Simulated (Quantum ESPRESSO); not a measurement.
# Thickness dependence of 1T-TiS2, part 2 of 7

Aim: screening, gap and ionisation potential of 1T-TiS2 against the number of layers.

Quantum ESPRESSO 7.5; plane-wave DFT, PBE, GBRV ultrasoft pseudopotentials.

So far. Step 2 (Variable-cell relaxation, 1 layer):  The last row is no step: it is a fresh SCF in the final cell with a new plane-wave basis, +0 meV from the row before.

### 3. SCF with pw.x, 1 layer: no field

The zero-field run is the reference. tefield and dipfield are on already, so that all runs share k-points and boundary.

Level of this step: plane-wave DFT, PBE, GBRV ultrasoft pseudopotentials (Quantum ESPRESSO 7.5).

n1.f0.in

```
&control
  prefix = 'n1.f0'
  outdir = './out'
  pseudo_dir = './pseudo'
  calculation = 'scf'
  tprnfor = .true.
  tefield = .true.
  dipfield = .true.
/
&system
  ibrav = 0
  nat = 3
  ntyp = 2
  ecutwfc = 40
  ecutrho = 200
  occupations = 'smearing'
  smearing = 'fd'
  degauss = 0.004
  edir = 3
  emaxpos = 0.97
  eopreg = 0.04
  eamp = 0.0
  nbnd = 16
/
&electrons
  conv_thr = 1e-09
  mixing_beta = 0.4
  electron_maxstep = 120
  mixing_mode = 'plain'
/
ATOMIC_SPECIES
  S   32.0600  s_pbe_v1.4.uspp.F.UPF
  Ti  47.8670  ti_pbe_v1.4.uspp.F.UPF
CELL_PARAMETERS angstrom
  3.36968835000000 0.00000000000000 0.00000000000000
  -1.68484417500000 2.91823571400000 0.00000000000000
  0.00000000000000 0.00000000000000 20.11388289200000
ATOMIC_POSITIONS crystal
  S   0.666666666700 0.333333333300 0.428844891400
  Ti  0.000000000000 0.000000000000 0.500000000000
  S   0.333333333300 0.666666666700 0.571155108600
K_POINTS automatic
  12 12 1 0 0 0
```

The run is started by

```bash
$ OMP_NUM_THREADS=1 mpirun -n 4 pw.x -nk 4 -in n1.f0.in > n1.f0.out
```

Output:

```text
[banner, memory and clock lines left out]
Program PWSCF v.7.5 starts
[citation notice left out]

[...]
bravais-lattice index     =            0
     lattice parameter (alat)  =       6.3678  a.u.
     unit-cell volume          =    1334.7583 (a.u.)^3
     number of atoms/cell      =            3
     number of atomic types    =            2
     number of electrons       =        24.00
     number of Kohn-Sham states=           16
     kinetic-energy cutoff     =      40.0000  Ry
     charge density cutoff     =     200.0000  Ry
     scf convergence threshold =      1.0E-09
     mixing beta               =       0.4000
     number of iterations used =            8  plain     mixing
     Exchange-correlation=  SLA  PW   PBX  PBC
                           (   1   4   3   4   0   0   0)

[...]
PseudoPot. # 1 for S  read from file:
     ./pseudo/s_pbe_v1.4.uspp.F.UPF
     Pseudo is Ultrasoft + core correction, Zval =  6.0
     Generated by new atomic code, or converted to UPF format
     Using radial grid of  907 points,  6 beta functions with:
                l(1) =   0
                l(2) =   0
                l(3) =   1
                l(4) =   1
                l(5) =   2
                l(6) =   2
     Q(r) pseudized with  8 coefficients,  rinner =    1.300   1.300   1.300
                                                       1.300   1.300

     PseudoPot. # 2 for Ti read from file:
     ./pseudo/ti_pbe_v1.4.uspp.F.UPF
     Pseudo is Ultrasoft + core correction, Zval = 12.0
     Generated by new atomic code, or converted to UPF format
     Using radial grid of  851 points,  6 beta functions with:
                l(1) =   0
                l(2) =   0
                l(3) =   1
                l(4) =   1
                l(5) =   2
                l(6) =   2
     Q(r) pseudized with  6 coefficients,  rinner =    1.000   1.000   1.000
                                                       1.000   1.000

     atomic species   valence    mass     pseudopotential
     S                 6.00    32.06000     S ( 1.00)
     Ti               12.00    47.86700     Ti( 1.00)

     No symmetry found

[...]
number of k points=    74  Fermi-Dirac smearing, width (Ry)=  0.0040
[...]
Dense  grid:    63717 G-vectors     FFT dimensions: (  30,  30, 180)

     Smooth grid:    45639 G-vectors     FFT dimensions: (  25,  25, 160)

     Check: negative core charge=   -0.000001

     Initial potential from superposition of free atoms

     starting charge      22.9999, renormalised to      24.0000

     negative rho (up, down):  4.401E-03 0.000E+00

     Adding external electric field

     Computed dipole along edir(3) :
        Dipole                0.0000 Ry au,          0.0000 Debye
        Dipole field          0.0000 Ry au,

        Potential amp.       -0.0000 Ry
        Total length         36.4893 bohr

     Starting wfcs are   18 randomized atomic wfcs

     per-process dynamical memory:    65.7 Mb

     Self-consistent Calculation

     iteration #  1     ecut=    40.00 Ry     beta= 0.40
     Davidson diagonalization with overlap
     ethr =  1.00E-02,  avg # of iterations =  2.3

     Threshold (ethr) on eigenvalues was too large:
     Diagonalizing with lowered threshold

     Davidson diagonalization with overlap
     ethr =  6.97E-04,  avg # of iterations =  2.0

     negative rho (up, down):  4.380E-03 0.000E+00

     Adding external electric field

     Computed dipole along edir(3) :
        Dipole                0.0001 Ry au,          0.0002 Debye
        Dipole field          0.0000 Ry au,

        Potential amp.       -0.0001 Ry
        Total length         36.4893 bohr

     total energy              =    -167.69685584 Ry
     estimated scf accuracy    <       0.22169639 Ry

     iteration #  2     ecut=    40.00 Ry     beta= 0.40
[...]
negative rho (up, down):  4.380E-03 0.000E+00

[...]
Dipole               -0.0002 Ry au,         -0.0004 Debye
[...]
total energy              =    -167.72612225 Ry
     estimated scf accuracy    <       0.01888076 Ry

     iteration #  3     ecut=    40.00 Ry     beta= 0.40
[...]
negative rho (up, down):  4.414E-03 0.000E+00

[...]
Dipole                0.0001 Ry au,          0.0003 Debye
[...]
total energy              =    -167.72722529 Ry
     estimated scf accuracy    <       0.04999336 Ry

     iteration #  4     ecut=    40.00 Ry     beta= 0.40
[...]
negative rho (up, down):  4.327E-03 0.000E+00

[...]
Dipole               -0.0008 Ry au,         -0.0020 Debye
[...]
total energy              =    -167.73248015 Ry
     estimated scf accuracy    <       0.00227110 Ry

     iteration #  5     ecut=    40.00 Ry     beta= 0.40
[...]
negative rho (up, down):  4.344E-03 0.000E+00

[...]
Dipole                0.0029 Ry au,          0.0073 Debye
[...]
total energy              =    -167.73270321 Ry
     estimated scf accuracy    <       0.00088913 Ry

     iteration #  6     ecut=    40.00 Ry     beta= 0.40
[...]
negative rho (up, down):  4.356E-03 0.000E+00

[...]
Dipole               -0.0027 Ry au,         -0.0067 Debye
[...]
total energy              =    -167.73287229 Ry
     estimated scf accuracy    <       0.00005606 Ry

[...]
iteration # 11     ecut=    40.00 Ry     beta= 0.40
[...]
negative rho (up, down):  4.364E-03 0.000E+00

[...]
Dipole               -0.0000 Ry au,         -0.0000 Debye
[...]
total energy              =    -167.73288527 Ry
     estimated scf accuracy    <       0.00000008 Ry

     iteration # 12     ecut=    40.00 Ry     beta= 0.40
[...]
negative rho (up, down):  4.365E-03 0.000E+00

[...]
Dipole                0.0000 Ry au,          0.0000 Debye
[...]
total energy              =    -167.73288530 Ry
     estimated scf accuracy    <       0.00000006 Ry

     iteration # 13     ecut=    40.00 Ry     beta= 0.40
[...]
negative rho (up, down):  4.365E-03 0.000E+00

[...]
Dipole                0.0000 Ry au,          0.0000 Debye
[...]
total energy              =    -167.73288531 Ry
     estimated scf accuracy    <          1.1E-09 Ry

     iteration # 14     ecut=    40.00 Ry     beta= 0.40
[...]
negative rho (up, down):  4.366E-03 0.000E+00

[...]
Dipole                0.0000 Ry au,          0.0000 Debye
[...]
End of self-consistent calculation

          k = 0.0000 0.0000 0.0000 (  5681 PWs)   bands (ev):

   -59.4299 -35.6667 -35.6101 -35.6101 -15.4582 -14.2385  -6.5087  -4.5313
    -4.5313  -3.3258  -1.7201  -1.7201  -1.3230  -1.3230  -0.7509   1.8803

          k = 0.0000 0.0962 0.0000 (  5737 PWs)   bands (ev):

   -59.4290 -35.6648 -35.6200 -35.6123 -15.3739 -14.2095  -6.4122  -4.8145
    -4.5026  -3.0993  -2.4523  -2.1405  -1.1554  -0.9191  -0.5697   1.5788

[...]
the Fermi energy is    -1.8396 ev

!    total energy              =    -167.73288531 Ry
     estimated scf accuracy    <          4.9E-10 Ry
     smearing contrib. (-TS)   =      -0.00032124 Ry
     internal energy E=F+TS    =    -167.73256407 Ry

     The total energy is F=E-TS. E is the sum of the following terms:
     one-electron contribution =    -894.80809298 Ry
     hartree contribution      =     446.95815067 Ry
     xc contribution           =     -34.92088619 Ry
     ewald contribution        =     315.03826443 Ry
     electric field correction =       0.00000000 Ry

     convergence has been achieved in  14 iterations

     negative rho (up, down):  4.366E-03 0.000E+00

     Forces acting on atoms (cartesian axes, Ry/au):

     atom    1 type  1   force =    -0.00000001   -0.00000001   -0.00352988
     atom    2 type  2   force =    -0.00000003   -0.00000001    0.00000074
     atom    3 type  1   force =     0.00000005    0.00000002    0.00352915

     Total force =     0.004991     Total SCF correction =     0.000018

[...]
```

The job ended after 33 s (4 MPI ranks of Arm Neoverse V2, shared host; peak memory 0.42 GiB; 2.2 min of CPU time).

Read from the output:

| Quantity | Value |
| --- | --- |
| free energy | -2282.1222 eV |
| energy at zero smearing | -2282.1200 eV |
| Fermi energy | -1.840 eV |
| dipole along the normal | 0 e·Å |
| valence top, on the run's zero | -1.720 eV |
| conduction bottom, on the run's zero | -1.789 eV |

By band count these two levels touch or overlap: there is no gap, and they are no band edges.

The run needed 14 iterations to bring the estimated error under 1e-09 Ry; the largest force on any atom, held or free, is 0.09 eV/Å.

### 4. Electrostatic potential, 1 layer

plot_num = 11 writes the bare and Hartree potential. It leaves out exchange and correlation, which fade slowly, so it flattens close to the surface.

n1.f0.pot.in

```
&inputpp
  prefix = 'n1.f0'
  outdir = './out'
  filplot = 'n1.f0.pot.dat'
  plot_num = 11
/
```

The run is started by

```bash
$ OMP_NUM_THREADS=1 mpirun -n 4 pp.x -in n1.f0.pot.in > n1.f0.pot.out
```

Output:

```text
[banner, memory and clock lines left out]
Program POST-PROC v.7.5 starts

          URL

     ./out/n1.f0.save/

     IMPORTANT: XC functional enforced from input :
     Exchange-correlation= PBE
                           (   1   4   3   4   0   0   0)
     Any further DFT definition will be discarded
     Please, verify this is what you really want

     Check: negative core charge=   -0.000001

     negative rho (up, down):  4.366E-03 0.000E+00

     Adding external electric field

     Computed dipole along edir(3) :
        Dipole                0.0000 Ry au,          0.0000 Debye
        Dipole field          0.0000 Ry au,

        Potential amp.       -0.0000 Ry
        Total length         36.4893 bohr

     Calling punch_plot, plot_num =  11

     Adding external electric field

     Computed dipole along edir(3) :
        Dipole                0.0000 Ry au,          0.0000 Debye
        Dipole field          0.0000 Ry au,

        Potential amp.       -0.0000 Ry
        Total length         36.4893 bohr

     Writing data to file  n1.f0.pot.dat
     Message from routine chdens:
     namelist plot not found or invalid, exiting
```

Run time: 0.87 s. Hardware: 4 MPI ranks; peak memory 0.09 GiB.

Numbers from this step:

```
work function of the upper face                                       : 5.773 eV
slope of the potential above                                          : 1.29e-5 eV/Å
upper vacuum line continued to the top atoms, over the Fermi level    : 5.773 eV
work function of the lower face                                       : 5.773 eV
slope of the potential below                                          : -8.65e-6 eV/Å
lower vacuum line continued to the bottom atoms, over the Fermi level : 5.773 eV
```

Electrostatic potential energy of an electron, with the sawtooth; zero at the Fermi level. The potential energy, planar mean by z:

| z (Å) | potential energy, planar mean (eV) |
| --- | --- |
| 0 | 5.77 |
| 2 | 5.77 |
| 4 | 5.77 |
| 6 | 5.76 |
| 8 | -0.498 |
| 10 | -14.6 |
| 12 | -2.91 |
| 14 | 5.76 |
| 16 | 5.77 |
| 18 | 5.77 |
| 20 | 5.77 |

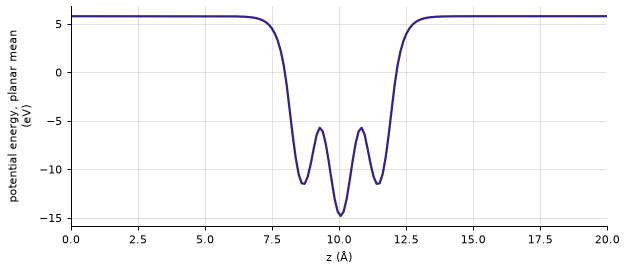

Potential energy, planar mean, plotted against z.

### 5. SCF with pw.x, 1 layer: field 0.1 V/Å

eamp is the field in Hartree atomic units (1 a.u. = 51.42 V/Å). With dipfield on, it is the field in the vacuum beside an isolated sheet. The run starts from the density of the one before.

n1.f1.in is the input of step 3 with these lines changed:

```diff
@@ -1,3 +1,3 @@
 &control
-  prefix = 'n1.f0'
+  prefix = 'n1.f1'
   outdir = './out'
@@ -21,3 +21,3 @@
   eopreg = 0.04
-  eamp = 0.0
+  eamp = 0.00194469
   nbnd = 16
@@ -29,2 +29,3 @@
   mixing_mode = 'plain'
+  startingpot = 'file'
 /
```

The run is started by

```bash
$ cp -r out/n1.f0.save out/n1.f1.save
$ OMP_NUM_THREADS=1 mpirun -n 4 pw.x -nk 4 -in n1.f1.in > n1.f1.out
```

Output:

```text
[banner, memory and clock lines left out]
Program PWSCF v.7.5 starts
[...]
number of electrons       =        24.00
     number of Kohn-Sham states=           16
     kinetic-energy cutoff     =      40.0000  Ry
     charge density cutoff     =     200.0000  Ry
[...]
number of k points=    74  Fermi-Dirac smearing, width (Ry)=  0.0040
[...]
Dense  grid:    63717 G-vectors     FFT dimensions: (  30,  30, 180)
[...]
The initial density is read from file :
[...]
negative rho (up, down):  4.366E-03 0.000E+00
[...]
Starting wfcs are   18 randomized atomic wfcs
[...]
negative rho (up, down):  4.364E-03 0.000E+00
[...]
estimated scf accuracy    <       0.00899781 Ry
[...]
negative rho (up, down):  4.361E-03 0.000E+00
[...]
estimated scf accuracy    <       0.10310989 Ry
[...]
negative rho (up, down):  4.362E-03 0.000E+00
[...]
estimated scf accuracy    <       0.00026495 Ry
[...]
negative rho (up, down):  4.363E-03 0.000E+00
[...]
estimated scf accuracy    <       0.00000334 Ry
[...]
negative rho (up, down):  4.364E-03 0.000E+00
[...]
estimated scf accuracy    <       0.00000084 Ry
[...]
negative rho (up, down):  4.364E-03 0.000E+00
[...]
estimated scf accuracy    <       0.00000012 Ry
[...]
negative rho (up, down):  4.365E-03 0.000E+00
[...]
estimated scf accuracy    <       0.00000004 Ry
[...]
negative rho (up, down):  4.365E-03 0.000E+00
[...]
estimated scf accuracy    <          4.3E-09 Ry
[...]
negative rho (up, down):  4.365E-03 0.000E+00
[...]
Computed dipole along edir(3) :
        Dipole                0.0498 Ry au,          0.1266 Debye
        Dipole field          0.0005 Ry au,
        E field amplitude [Ha a.u.]:  1.9447E-03
        Potential amp.        0.1077 Ry
        Total length         36.4893 bohr
[...]
the Fermi energy is    -1.8247 ev
!    total energy              =    -167.73298209 Ry
     estimated scf accuracy    <          1.8E-10 Ry
     smearing contrib. (-TS)   =      -0.00032124 Ry
     internal energy E=F+TS    =    -167.73266085 Ry
[...]
one-electron contribution =    -894.80745326 Ry
     hartree contribution      =     446.95757069 Ry
     xc contribution           =     -34.92087235 Ry
     ewald contribution        =     315.03826443 Ry
     electric field correction =      -0.00017036 Ry
     convergence has been achieved in   9 iterations
     negative rho (up, down):  4.365E-03 0.000E+00
[...]
Total force =     0.005191     Total SCF correction =     0.000065
[...]
```

It took 25 s on 4 MPI ranks; peak memory 0.56 GiB.

Numbers from this step:

| Item | Value |
| --- | --- |
| free energy | -2282.1235 eV |
| energy at zero smearing | -2282.1213 eV |
| Fermi energy | -1.825 eV |
| dipole along the normal | 0.02636 e·Å |
| valence top, on the run's zero | -1.705 eV |
| conduction bottom, on the run's zero | -1.774 eV |

By band count these two levels touch or overlap: there is no gap, and they are no band edges.

[end of part 2 of 7]

[Logs are printed without paths, hosts, clocks, repeated set-up lines and the standing remarks that a program may print on its own settings, such as how far it seeks lower states.]

[Hosts, paths, dates, database ids (printed as entryN), source tags and the programs' standing remarks are cut or masked in the printed files.]

[Maps of the electrostatic potential energy from the unnamed code leave out the sawtooth potential of an applied field or a dipole correction, so their vacuum need not be flat; planar profiles and work functions include it.]
